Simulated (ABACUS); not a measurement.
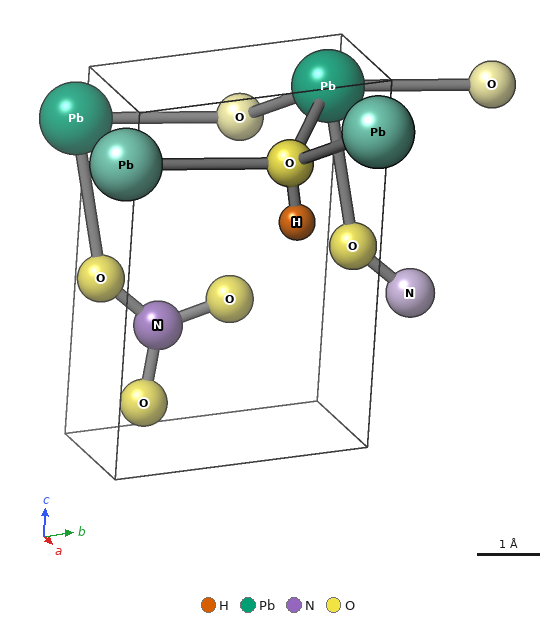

**Figure 1.** The structure (ball-and-stick view of the cell of the calculation, seen slightly off an axis; neighbours outside the cell are drawn fainter).

## Band-structure run, with input and output: PbHNO$_{4}$ (part 1 of 4)

System: PbHNO$_{4}$ (P1, 7 atoms in the cell).
Method: Kohn-Sham DFT of a periodic cell, PBE, spin-orbit coupling, PseudoDojo NC FR 0.4 PBE stringent, no spin polarisation (ABACUS 3.10.1).

The structure was built on a prototype by a generator; it need not be a known phase.

Log:
```
ABACUS v3.10.1

               Atomic-orbital Based Ab-initio Computation at UStc

 ------------------------------------------------------------------------------------

 READING GENERAL INFORMATION
                           global_out_dir = OUT.HPbNO4/
                           global_in_card = INPUT
                               pseudo_dir = ./
                              orbital_dir = ./
                                    DSIZE = 4
                                    GSIZE = 1

 READING UNITCELL INFORMATION
                                    ntype = 4
                  lattice constant (Bohr) = 1.88973
              lattice constant (Angstrom) = 1

 READING ATOM TYPE 1
                               atom label = H
                      L=0, number of zeta = 2
                      L=1, number of zeta = 1
             number of atom for this type = 1
               magnetization of element 1 = [ 0, 0, 0 ]

 READING ATOM TYPE 2
                               atom label = Pb
                      L=0, number of zeta = 3
                      L=1, number of zeta = 3
                      L=2, number of zeta = 2
             number of atom for this type = 1
               magnetization of element 2 = [ 0, 0, 0 ]

 READING ATOM TYPE 3
                               atom label = N
                      L=0, number of zeta = 2
                      L=1, number of zeta = 2
                      L=2, number of zeta = 1
             number of atom for this type = 1
               magnetization of element 3 = [ 0, 0, 0 ]

 READING ATOM TYPE 4
                               atom label = O
                      L=0, number of zeta = 2
                      L=1, number of zeta = 2
                      L=2, number of zeta = 1
             number of atom for this type = 4
               magnetization of element 4 = [ 0, 0, 0 ]

                        TOTAL ATOM NUMBER = 7
DIRECT COORDINATES
    atom                   x                   y                   z     mag                  vx                  vy                  vz
taud_H1            0.8914500000        0.6820200000        0.6279600000  0.0000        0.0000000000        0.0000000000        0.0000000000
taud_Pb1            0.1442600000        0.9287200000        0.8835200000  0.0000        0.0000000000        0.0000000000        0.0000000000
taud_N1            0.2567000000        0.2886100000        0.3017100000  0.0000        0.0000000000        0.0000000000        0.0000000000
taud_O1            0.8310800000        0.6505600000        0.7840500000  0.0000        0.0000000000        0.0000000000        0.0000000000
taud_O2            0.3869400000        0.2238000000        0.1129500000  0.0000        0.0000000000        0.0000000000        0.0000000000
taud_O3            0.3110400000        0.0357600000        0.4585600000  0.0000        0.0000000000        0.0000000000        0.0000000000
taud_O4            0.0772600000        0.6063300000        0.3227500000  0.0000        0.0000000000        0.0000000000        0.0000000000

                          Volume (Bohr^3) = 684.215
                             Volume (A^3) = 101.39

 Lattice vectors: (Cartesian coordinate: in unit of a_0)
             +4.19923            +0.11117            +0.16817
               +1.916            +3.89132            +0.12568
             +1.76085            +1.25259            +6.37266
 Reciprocal vectors: (Cartesian coordinate: in unit of 2 pi/a_0)
            +0.243028           -0.118243          -0.0439102
          -0.00490975           +0.261013          -0.0499472
           -0.0063165         -0.00202727           +0.159064
 The esolver type has been set to : ksdft_lcao

                PAO radial cut off (Bohr) = 7

 Read in pseudopotential file is H.upf
                     pseudopotential type = NC
          exchange-correlation functional = PBE
                 nonlocal core correction = 0
                        valence electrons = 1
                                     lmax = 1
                           number of zeta = 1
                     number of projectors = 4
                           L of projector = 0
                           L of projector = 0
                           L of projector = 1
                           L of projector = 1
                PAO radial cut off (Bohr) = 7

 Read in pseudopotential file is Pb.upf
                     pseudopotential type = NC
          exchange-correlation functional = PBE
                 nonlocal core correction = 1
                        valence electrons = 22
                                     lmax = 2
                           number of zeta = 8
                     number of projectors = 10
                           L of projector = 0
                           L of projector = 0
                           L of projector = 1
                           L of projector = 1
                           L of projector = 1
                           L of projector = 1
                           L of projector = 2
                           L of projector = 2
                           L of projector = 2
                           L of projector = 2
                PAO radial cut off (Bohr) = 7

 Read in pseudopotential file is N.upf
                     pseudopotential type = NC
          exchange-correlation functional = PBE
                 nonlocal core correction = 1
                        valence electrons = 5
                                     lmax = 1
                           number of zeta = 3
                     number of projectors = 6
                           L of projector = 0
                           L of projector = 0
                           L of projector = 1
                           L of projector = 1
                           L of projector = 1
                           L of projector = 1
                PAO radial cut off (Bohr) = 7

 Read in pseudopotential file is O.upf
                     pseudopotential type = NC
          exchange-correlation functional = PBE
                 nonlocal core correction = 1
                        valence electrons = 6
                                     lmax = 2
                           number of zeta = 3
                     number of projectors = 8
                           L of projector = 0
                           L of projector = 0
                           L of projector = 1
                           L of projector = 1
                           L of projector = 1
                           L of projector = 1
                           L of projector = 2
                           L of projector = 2
     initial pseudo atomic orbital number = 68

 SETUP THE ELECTRONS NUMBER
             electron number of element H = 1
       total electron number of element H = 1
            electron number of element Pb = 22
      total electron number of element Pb = 22
             electron number of element N = 5
       total electron number of element N = 5
             electron number of element O = 6
       total electron number of element O = 24
            AUTOSET number of electrons:  = 52
                           occupied bands = 52
                                   NLOCAL = 184
                                   NBANDS = 76
                                   NBANDS = 76
                                   NLOCAL = 184

%%%%%%%%%%%%%%%%%%%%%%%%%%%%%%%%%%%%%%%%%%%%%%%%%%%%%%%%%%%%%%%%%%%%%%%%%%%%%%%%%%%%%%%%%%%%%%%%%%%%%%%%%%
 Warning: the number of valence electrons in pseudopotential > 4 for Pb: [Xe] 4f14 5d10 6s2 6p2
 Pseudopotentials with additional electrons can yield (more) accurate outcomes, but may be less efficient.
 If you're confident that your chosen pseudopotential is appropriate, you can safely ignore this warning.
%%%%%%%%%%%%%%%%%%%%%%%%%%%%%%%%%%%%%%%%%%%%%%%%%%%%%%%%%%%%%%%%%%%%%%%%%%%%%%%%%%%%%%%%%%%%%%%%%%%%%%%%%%

 SETUP THE PLANE WAVE BASIS
 energy cutoff for charge/potential (unit:Ry) = 400
            fft grid for charge/potential = [ 54, 54, 81 ]
                        fft grid division = [ 3, 3, 3 ]
        big fft grid for charge/potential = [ 18, 18, 27 ]
                                     nbxx = 2268
                                     nrxx = 61236

 SETUP PLANE WAVES FOR CHARGE/POTENTIAL
                    number of plane waves = 92445
                         number of sticks = 1835

 PARALLEL PW FOR CHARGE/POTENTIAL
     PROC   COLUMNS(POT)             PW
        1            459          23112
        2            458          23109
        3            459          23113
        4            459          23111
 --------------- sum -------------------
        4           1835          92445
                            number of |g| = 20832
                                  max |g| = 36.1819
                                  min |g| = 0.0777922

----------- Double Check Mixing Parameters Begin ------------
mixing_type: broyden
mixing_beta: 0.4
mixing_gg0: 1
mixing_gg0_min: 0.1
mixing_beta_mag: 1.6
mixing_gg0_mag: 0
mixing_ndim: 8
----------- Double Check Mixing Parameters End ------------

 SETUP K-POINTS
                                    nspin = 4
                   Input type of k points = Monkhorst-Pack(Gamma)
                                   nkstot = 48
K-POINTS DIRECT COORDINATES
 KPOINTS    DIRECT_X    DIRECT_Y    DIRECT_Z  WEIGHT
       1  0.00000000  0.00000000  0.00000000  0.0208
       2  0.25000000  0.00000000  0.00000000  0.0208
       3  0.50000000  0.00000000  0.00000000  0.0208
       4  0.75000000  0.00000000  0.00000000  0.0208
       5  0.00000000  0.25000000  0.00000000  0.0208
       6  0.25000000  0.25000000  0.00000000  0.0208
       7  0.50000000  0.25000000  0.00000000  0.0208
       8  0.75000000  0.25000000  0.00000000  0.0208
       9  0.00000000  0.50000000  0.00000000  0.0208
      10  0.25000000  0.50000000  0.00000000  0.0208
      11  0.50000000  0.50000000  0.00000000  0.0208
      12  0.75000000  0.50000000  0.00000000  0.0208
      13  0.00000000  0.75000000  0.00000000  0.0208
      14  0.25000000  0.75000000  0.00000000  0.0208
      15  0.50000000  0.75000000  0.00000000  0.0208
      16  0.75000000  0.75000000  0.00000000  0.0208
      17  0.00000000  0.00000000  0.33333333  0.0208
      18  0.25000000  0.00000000  0.33333333  0.0208
      19  0.50000000  0.00000000  0.33333333  0.0208
      20  0.75000000  0.00000000  0.33333333  0.0208
      21  0.00000000  0.25000000  0.33333333  0.0208
      22  0.25000000  0.25000000  0.33333333  0.0208
      23  0.50000000  0.25000000  0.33333333  0.0208
      24  0.75000000  0.25000000  0.33333333  0.0208
      25  0.00000000  0.50000000  0.33333333  0.0208
      26  0.25000000  0.50000000  0.33333333  0.0208
      27  0.50000000  0.50000000  0.33333333  0.0208
      28  0.75000000  0.50000000  0.33333333  0.0208
      29  0.00000000  0.75000000  0.33333333  0.0208
      30  0.25000000  0.75000000  0.33333333  0.0208
[... 18 further k points ...]

           k-point number in this process = 48
       minimum distributed K point number = 48

[... K-POINTS CARTESIAN COORDINATES: 48 rows ...]

[... K-POINTS DIRECT COORDINATES: 48 rows ...]

 SETUP PLANE WAVES FOR WAVE FUNCTIONS
     energy cutoff for wavefunc (unit:Ry) = 100
              fft grid for wave functions = [ 54, 54, 81 ]
                    number of plane waves = 14269
                         number of sticks = 525

 PARALLEL PW FOR WAVE FUNCTIONS
     PROC   COLUMNS(POT)             PW
        1            131           3568
        2            131           3568
        3            131           3568
        4            132           3565
 --------------- sum -------------------
        4            525          14269

 SET NONLOCAL PSEUDOPOTENTIAL PROJECTORS
 SET NONLOCAL PSEUDOPOTENTIAL PROJECTORS
 SET NONLOCAL PSEUDOPOTENTIAL PROJECTORS
 SET NONLOCAL PSEUDOPOTENTIAL PROJECTORS
 max number of nonlocal projetors among all species is 10

 -------------------------------------------
 SELF-CONSISTENT
 -------------------------------------------

 SETUP SEARCHING RADIUS FOR PROGRAM TO SEARCH ADJACENT ATOMS
                  longest orb rcut (Bohr) = 8
   longest nonlocal projector rcut (Bohr) = 1.54
                     search radius (Bohr) = 19.1
              searching radius is (Bohr)) = 19.1
         searching radius unit is (Bohr)) = 1.89
                         PeriodicBoundary = 1
                        Radius(unit:lat0) = 10.1
                                   glayer = [ 4, 4, 3 ]
                             glayer_minus = [ 3, 3, 2 ]

Find the coordinate range of the input atom(unit:lat0).
                                  min_tau = [ -19.8, -13.8, -12.8 ]
                                  max_tau = [ 28, 19.2, 19.4 ]
                                BoxNumber = [ 7, 7, 5 ]

 SETUP EXTENDED REAL SPACE GRID FOR GRID INTEGRATION
                          real space grid = [ 54, 54, 81 ]
                 big cell numbers in grid = [ 18, 18, 27 ]
             meshcell numbers in big cell = [ 3, 3, 3 ]
                        extended fft grid = [ 21, 21, 19 ]
                dimension of extened grid = [ 61, 61, 66 ]
                            UnitCellTotal = 75
              Atom number in sub-FFT-grid = 7
    Local orbitals number in sub-FFT-grid = 184
                                ParaV.nnr = 128512
                                 init_chg = atomic

 LCAO ALGORITHM --------------- ION=   1  ELEC=   1--------------------------------
total magnetism (Bohr mag/cell)	7.45422e-16	4.84814e-16	1.73218e-15
       absolute magnetism (Bohr mag/cell) = 7.33223e-15

 Density error is 0.107514811024
----------------------------------------------------------
     Energy           Rydberg                 eV
----------------------------------------------------------
 E_KohnSham     -573.4050804681      -7801.5763565151
 E_Harris       -571.3745312281      -7773.9493167814
 E_Fermi        0.3086102001         4.1988571822
----------------------------------------------------------

 LCAO ALGORITHM --------------- ION=   1  ELEC=   2--------------------------------
total magnetism (Bohr mag/cell)	-5.65924e-16	-6.91753e-17	-4.97231e-16
       absolute magnetism (Bohr mag/cell) = 7.67398e-15

 Density error is 0.0430159217674
----------------------------------------------------------
     Energy           Rydberg                 eV
----------------------------------------------------------
 E_KohnSham     -573.6480564420      -7804.8822142363
 E_Harris       -574.1347243708      -7811.5036711026
 E_Fermi        0.3742501742         5.0919348465
----------------------------------------------------------

 LCAO ALGORITHM --------------- ION=   1  ELEC=   3--------------------------------
total magnetism (Bohr mag/cell)	1.13411e-15	-5.4672e-16	-1.52132e-15
       absolute magnetism (Bohr mag/cell) = 7.86946e-15

 Density error is 0.0267442922396
----------------------------------------------------------
     Energy           Rydberg                 eV
----------------------------------------------------------
 E_KohnSham     -573.6460992975      -7804.8555859194
 E_Harris       -573.6907115278      -7805.4625664519
 E_Fermi        0.3744448811         5.0945839692
----------------------------------------------------------

 LCAO ALGORITHM --------------- ION=   1  ELEC=   4--------------------------------
total magnetism (Bohr mag/cell)	-1.20963e-15	8.83608e-17	1.95985e-15
       absolute magnetism (Bohr mag/cell) = 7.94435e-15

 Density error is 0.00648926255208
----------------------------------------------------------
     Energy           Rydberg                 eV
----------------------------------------------------------
 E_KohnSham     -573.6476025402      -7804.8760385863
 E_Harris       -573.5868589297      -7804.0495793665
 E_Fermi        0.3800952450         5.1714611141
----------------------------------------------------------

 LCAO ALGORITHM --------------- ION=   1  ELEC=   5--------------------------------
total magnetism (Bohr mag/cell)	-5.53425e-16	2.8047e-16	3.34846e-16
       absolute magnetism (Bohr mag/cell) = 8.17693e-15

 Density error is 0.00269317450644
----------------------------------------------------------
     Energy           Rydberg                 eV
```

The command was `OMP_NUM_THREADS=1 mpirun -np 4 abacus > log`.
